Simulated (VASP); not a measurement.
## Gap, carriers and strain in PbF2

Aim: the gap of PbF2, the masses at its band edges and their response to strain. The cell is generated by rule, not measured, and may not be a known phase.

Main program and level: VASP 6.6.1; PBE; plane waves and PAW (Pb_d, F), in the first sound run; inputs show where later runs differ.

The structure was built from a prototype and need not be the compound's stable phase.

**1. The starting structure**

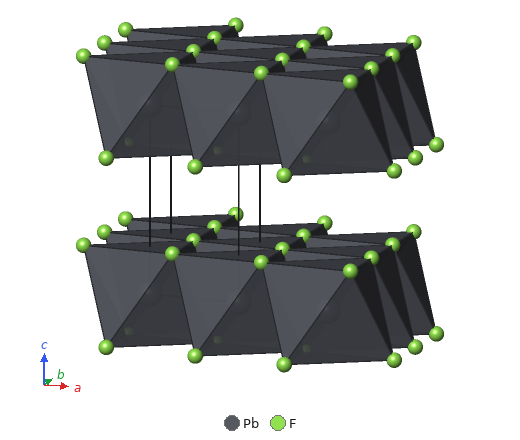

Start, viewed slightly off an axis; lead dark grey, fluorine green. 2×2×1 cells are drawn. Some periodic images of atoms are drawn too.

Coordinates:

```cif
data_structure
_symmetry_space_group_name_H-M 'P 1'
_symmetry_Int_Tables_number 1
_cell_length_a 3.5638
_cell_length_b 3.5638
_cell_length_c 5.8098
_cell_angle_alpha 90.000
_cell_angle_beta 90.000
_cell_angle_gamma 120.000
_cell_volume 63.90
loop_
_atom_site_label
_atom_site_type_symbol
_atom_site_fract_x
_atom_site_fract_y
_atom_site_fract_z
_atom_site_occupancy
Pb1 Pb 0.00000 0.00000 0.00000 1
F2 F 0.33333 0.66667 0.25042 1
F3 F 0.66667 0.33333 0.74958 1
```

**2. Relaxation of the atoms**

The cell is kept as given; the atoms are relaxed first, so that no residual force shifts the band edges.

Input file INCAR:

```
SYSTEM = PbF2
PREC = Accurate
ENCUT = 520
EDIFF = 1E-06
NELM = 100
ISMEAR = 0
SIGMA = 0.02
LREAL = .FALSE.
ALGO = Normal
GGA = PE
NBANDS = 20
LORBIT = 11
LWAVE = .FALSE.
LCHARG = .FALSE.
KPAR = 4
IBRION = 2
NSW = 40
ISIF = 2
EDIFFG = -0.005
```

Input file POSCAR:

```
PbF2
1.0
    3.5638206500      0.0000000000      0.0000000000
   -1.7819103250      3.0863592170      0.0000000000
    0.0000000000      0.0000000000      5.8098500000
Pb F
1 2
Direct
    0.0000000000      0.0000000000      0.0000000000
    0.3333333330      0.6666666670      0.2504240000
    0.6666666670      0.3333333330      0.7495760000
```

Input file KPOINTS:

```
Automatic mesh
0
Gamma
10 10 6
0 0 0
```

Potentials, in the order of the species: Pb_d and F (PBE family, release 64).

Started as:

```
mpirun -np 4 vasp_std
```

Log:

```text
[banner, memory and clock lines left out]
running    4 mpi-ranks, on    1 nodes
 distrk:  each k-point on    1 cores,    4 groups
 distr:  one band on    1 cores,    1 groups

 POSCAR found type information on POSCAR PbF
 POSCAR found :  2 types and       3 ions
 LDA part: xc-table for (Slater+PW92), standard interpolation
 POSCAR, INCAR and KPOINTS ok, starting setup
 FFT: planning ... GRIDC
 FFT: planning ... GRID_SOFT
 FFT: planning ... GRID
 WAVECAR not read
 entering main loop
       N       E                     dE             d eps       ncg     rms          rms(c)
DAV:   1     0.304339633048E+03    0.30434E+03   -0.14560E+04  2884   0.150E+03
DAV:   2     0.141337338154E+02   -0.29021E+03   -0.27483E+03  3192   0.423E+02
DAV:   3    -0.147256492113E+02   -0.28859E+02   -0.28534E+02  3404   0.146E+02
DAV:   4    -0.156268623102E+02   -0.90121E+00   -0.90065E+00  3176   0.280E+01
DAV:   5    -0.156601942829E+02   -0.33332E-01   -0.33331E-01  3444   0.550E+00    0.822E+00
DAV:   6    -0.134417248638E+02    0.22185E+01   -0.12357E+01  4020   0.263E+01    0.324E+00
DAV:   7    -0.133918497113E+02    0.49875E-01   -0.61140E-01  2900   0.505E+00    0.166E+00
DAV:   8    -0.133606326417E+02    0.31217E-01   -0.20320E-01  3264   0.441E+00    0.561E-01
DAV:   9    -0.133578071039E+02    0.28255E-02   -0.17523E-02  3004   0.964E-01    0.153E-01
DAV:  10    -0.133587603159E+02   -0.95321E-03   -0.20458E-03  3024   0.413E-01    0.849E-02
DAV:  11    -0.133587370999E+02    0.23216E-04   -0.46264E-04  3184   0.182E-01    0.105E-02
DAV:  12    -0.133587452768E+02   -0.81769E-05   -0.24004E-05  3428   0.465E-02    0.965E-03
DAV:  13    -0.133587445116E+02    0.76524E-06   -0.53784E-06  3216   0.200E-02
   1 F= -.13358745E+02 E0= -.13358745E+02  d E =-.133587E+02
 curvature:   0.00 expect dE= 0.000E+00 dE for cont linesearch  0.000E+00
 trial: gam= 0.00000 g(F)=  0.758E-01 g(S)=  0.000E+00 ort = 0.000E+00 (trialstep = 0.100E+01)
 search vector abs. value=  0.758E-01
 bond charge predicted
       N       E                     dE             d eps       ncg     rms          rms(c)
DAV:   1    -0.133765314167E+02   -0.17786E-01   -0.27088E+01  2880   0.371E+01    0.501E-01
DAV:   2    -0.134269692252E+02   -0.50438E-01   -0.53262E-01  2892   0.584E+00    0.380E-01
DAV:   3    -0.134255192218E+02    0.14500E-02   -0.76701E-03  3592   0.744E-01    0.250E-01
DAV:   4    -0.134240043046E+02    0.15149E-02   -0.27305E-03  3220   0.485E-01    0.767E-02
DAV:   5    -0.134238778206E+02    0.12648E-03   -0.92509E-04  3664   0.266E-01    0.181E-02
DAV:   6    -0.134238830126E+02   -0.51920E-05   -0.14876E-04  2980   0.849E-02    0.202E-02
DAV:   7    -0.134238767958E+02    0.62168E-05   -0.11476E-05  2992   0.301E-02    0.795E-03
DAV:   8    -0.134238764272E+02    0.36858E-06   -0.47920E-06  3068   0.173E-02
   2 F= -.13423876E+02 E0= -.13423876E+02  d E =-.651319E-01
[...]
3 F= -.13489212E+02 E0= -.13489212E+02  d E =-.130468E+00
 curvature:  -1.78 expect dE=-0.376E-03 dE for cont linesearch -0.376E-03
 ZBRENT: interpolating
 opt :   3.3828  next Energy=   -13.489563 (dE=-0.131E+00)
 bond charge predicted
       N       E                     dE             d eps       ncg     rms          rms(c)
DAV:   1    -0.134882221180E+02    0.99004E-03   -0.83093E-01  2880   0.653E+00    0.891E-02
DAV:   2    -0.134896103563E+02   -0.13882E-02   -0.14786E-02  2896   0.101E+00    0.452E-02
DAV:   3    -0.134895786398E+02    0.31717E-04   -0.16229E-04  3288   0.119E-01    0.316E-02
DAV:   4    -0.134895465166E+02    0.32123E-04   -0.88586E-05  3444   0.977E-02    0.459E-03
DAV:   5    -0.134895486930E+02   -0.21764E-05   -0.22798E-05  2960   0.335E-02    0.401E-03
DAV:   6    -0.134895483947E+02    0.29827E-06   -0.65105E-07  2084   0.850E-03
   4 F= -.13489548E+02 E0= -.13489548E+02  d E =-.130804E+00
 curvature:  -1.66 expect dE=-0.793E-06 dE for cont linesearch -0.793E-06
 trial: gam=-0.00251 g(F)=  0.479E-06 g(S)=  0.000E+00 ort = 0.190E-03 (trialstep = 0.148E+01)
 search vector abs. value=  0.103E-09
 reached required accuracy - stopping structural energy minimisation
```

Run time: 64 s. Hardware: 4 MPI ranks of Intel Xeon Platinum 8259CL at 2.50GHz (Skylake/Cascade Lake), shared host; peak memory 0.98 GiB; 3.8 min of CPU time.

Lines that name or quote the potential files are left out of all logs, and their timing lines are given in words.

From OUTCAR (step 2):

```text
ion  position               nearest neighbor table
   1  0.000  0.000  0.000-   2 2.52   3 2.52   2 2.52   3 2.52   3 2.52   2 2.52
   2  0.333  0.667  0.250-   1 2.52   1 2.52   1 2.52
   3  0.667  0.333  0.750-   1 2.52   1 2.52   1 2.52

  LATTYP: Found a hexagonal cell.
 ALAT       =     3.5638206500
 C/A-ratio  =     1.6302307469

 Subroutine GETGRP returns: Found 12 space group operations
 (whereof 12 operations were pure point group operations)

The static configuration has the point symmetry D_3d.

 Found     72 irreducible k-points:

   k-points           NKPTS =     72   k-points in BZ     NKDIM =     72   number of bands    NBANDS=     20

   dimension x,y,z NGX =    28 NGY =   28 NGZ =   48
   dimension x,y,z NGXF=    56 NGYF=   56 NGZF=   96

   ENCUT  =  520.0 eV  38.22 Ry    6.18 a.u.   6.63  6.63 10.80*2*pi/ulx,y,z

   NELECT =      28.0000    total number of electrons

 k-points in reciprocal lattice and weights: Automatic mesh
   0.00000000  0.00000000  0.00000000       0.002
   0.10000000  0.00000000  0.00000000       0.010
   0.20000000  0.00000000  0.00000000       0.010
   0.30000000  0.00000000  0.00000000       0.010
   0.40000000  0.00000000  0.00000000       0.010
   0.50000000  0.00000000  0.00000000       0.005
   0.10000000  0.10000000  0.00000000       0.010
   0.20000000  0.10000000  0.00000000       0.020
   0.30000000  0.10000000  0.00000000       0.020
[...]
0.40000000  0.20000000  0.50000000       0.010
   0.30000000  0.30000000  0.50000000       0.010

 average (electrostatic) potential at core
       1 -95.1884       2 -77.3019       3 -77.3019

 E-fermi :   0.5319

 k-point     1 :       0.0000    0.0000    0.0000
  band No.  band energies     occupation
    ...
     10      -2.2989      2.00000
     11      -2.0111      2.00000
     12      -2.0063      2.00000
     13      -2.0063      2.00000
     14      -1.0493      2.00000
     15       4.2461      0.00000
     16       8.3691      0.00000
     17       9.2245      0.00000
     18       9.2245      0.00000
     19      14.4632      0.00000
    ...

 k-point     2 :       0.1000    0.0000    0.0000
  band No.  band energies     occupation
    ...
     10      -2.3567      2.00000
     11      -2.1387      2.00000
     12      -2.0012      2.00000
     13      -1.9876      2.00000
     14      -0.8556      2.00000
     15       4.5165      0.00000
     16       7.9341      0.00000
     17       8.8837      0.00000
     18       9.1304      0.00000
     19      13.8608      0.00000
    ...

 k-point     3 :       0.2000    0.0000    0.0000
  band No.  band energies     occupation
    ...
     10      -2.5034      2.00000
     11      -2.3886      2.00000
     12      -1.9918      2.00000
     13      -1.9666      2.00000
     14      -0.4704      2.00000
     15       5.1992      0.00000
     16       6.5265      0.00000
     17       8.8905      0.00000
     18       9.0254      0.00000
     19      12.5787      0.00000
    ...

  Total        3.6894244      3.6894244     -0.1322204     -0.0000000     -0.0000000     -0.0000000
  in kB       92.5000502     92.5000502     -3.3149865     -0.0000000     -0.0000000     -0.0000000
  external PRESSURE =      60.5617046 kB  Pullay stress =       0.0000000 kB

  energy-cutoff  :      520.00
  volume of cell :       63.90
      direct lattice vectors                 reciprocal lattice vectors
     3.563820650  0.000000000  0.000000000     0.280597734  0.162003177  0.000000000
    -1.781910325  3.086359217  0.000000000     0.000000000  0.324006355  0.000000000
     0.000000000  0.000000000  5.809850000     0.000000000  0.000000000  0.172121483

 POSITION                                       TOTAL-FORCE (eV/Angst)
 -----------------------------------------------------------------------------------
      0.00000      0.00000      0.00000        -0.000000      0.000000      0.000000
     -0.00000      2.05757      1.31027         0.000000     -0.000000     -0.002227
      1.78191      1.02879      4.49958        -0.000000      0.000000      0.002227
 -----------------------------------------------------------------------------------
    total drift:                                0.000000      0.000000     -0.000000

  FREE ENERGIE OF THE ION-ELECTRON SYSTEM (eV)
  ---------------------------------------------------
  free  energy   TOTEN  =       -13.4895483947 eV

  energy  without entropy=      -13.4895483947  energy(sigma->0) =      -13.48954839

 reached required accuracy - stopping structural energy minimisation

 total charge
# of ion       s       p       d       tot
------------------------------------------
    1        1.544   0.368   9.881  11.793
    2        1.746   4.312   0.000   6.058
    3        1.746   4.312   0.000   6.058
--------------------------------------------------
tot          5.037   8.992   9.881  23.909

[... 3 further parts left out ...]
```

CONTCAR:

```
PbF2
   1.00000000000000
     3.5638206499999998    0.0000000000000000    0.0000000000000000
    -1.7819103249999999    3.0863592170000000    0.0000000000000000
     0.0000000000000000    0.0000000000000000    5.8098500000000000
  Pb              F
     1     2
Direct
     0.0000000000000000    0.0000000000000000    0.0000000000000000
     0.3333333329999988    0.6666666670000012    0.2255258323977012
     0.6666666670000012    0.3333333329999988    0.7744741676022988
```

The gap is read on the k-mesh alone, so it is an upper bound where the band edges lie off the mesh. The run keeps the 12 symmetry operations of its start, so it cannot find a distortion of lower symmetry.

Step by step:

```tsv
step	energy less that of the first step (eV)	largest force (eV/Å)
1	0.0000	0.8864
2	-0.0651	0.6372
3	-0.1305	0.0468
4	-0.1308	0.0022
```

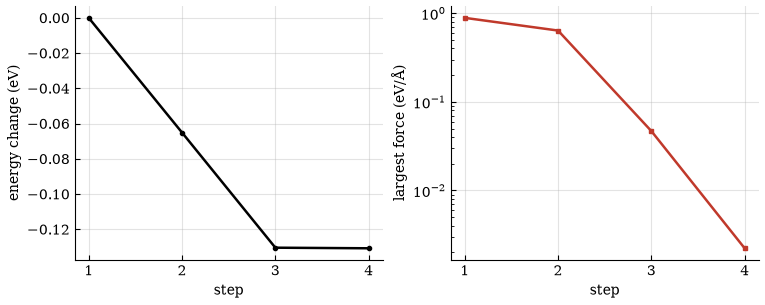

Energy and largest force along the relaxation.

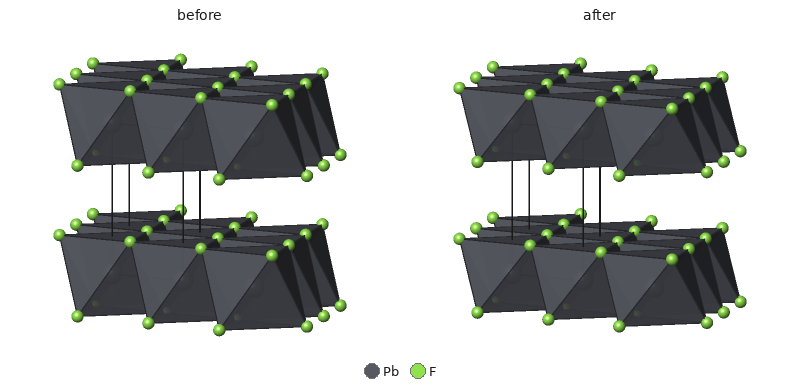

Before and after, at one scale.

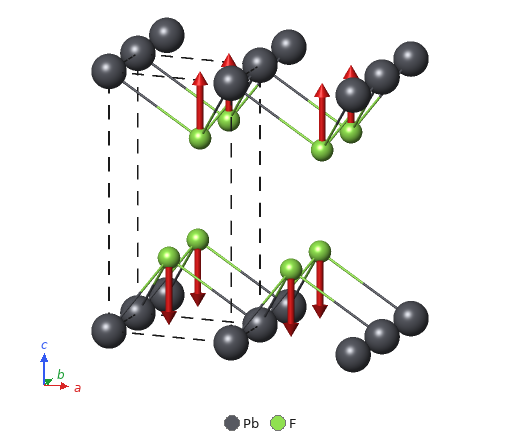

Displacements in the relaxation, exaggerated; the longest in the cell stands for 0.14 Å. Bonds to atoms that aren't drawn are left out. 2×2×1 cells are drawn. Some periodic images of atoms are drawn too.

The atoms that moved most (Å):

```tsv
atom	dx	dy	dz	length
F2	0.000	0.000	-0.145	0.145
F3	0.000	0.000	0.145	0.145
```

The relaxed structure:

```xyz
3
Lattice="3.5638 0.0000 0.0000 -1.7819 3.0864 0.0000 0.0000 0.0000 5.8098" Properties=species:S:1:pos:R:3 pbc="T T T"
Pb    0.0000    0.0000    0.0000
F     0.0000    2.0576    1.3103
F     1.7819    1.0288    4.4996
```

This step gave:

| Item | Value |
| --- | --- |
| SCF cycles | 37 |
| electrons | 28 |
| bands | 20 |
| irreducible k-points | 72 |
| symmetry operations | 12 |
| free energy (TOTEN) | -13.49 eV |
| Fermi energy | 0.5319 eV |
| pressure | 6.056 GPa |
| metallic | no |
| valence top at k | 0.3, 0.3, 0.5 |
| conduction bottom at k | 0, 0, 0.5 |
| least direct gap at k | 0.5, 0, 0 |
| gap on the k-mesh | 3.341 eV |
| least direct gap on the k-mesh | 3.884 eV |

The relaxation ends 44 meV an atom lower, with a largest force of 0.0022 eV/Å.

(Continued in part 2 of 10.)

[Lines on the potential files, build, host, timing and source positions are cut from VASP's logs without a mark.]

[Logs are printed without paths, hosts, clocks, repeated set-up lines and the standing remarks that a program may print on its own settings, such as how far it seeks lower states.]

[Hosts, paths, dates, database ids (printed as entryN), source tags and the programs' standing remarks are cut or masked in the printed files.]

[In band tables of VASP the shares of atoms and orbitals are scaled to a sum of 1 inside the atoms' spheres.]
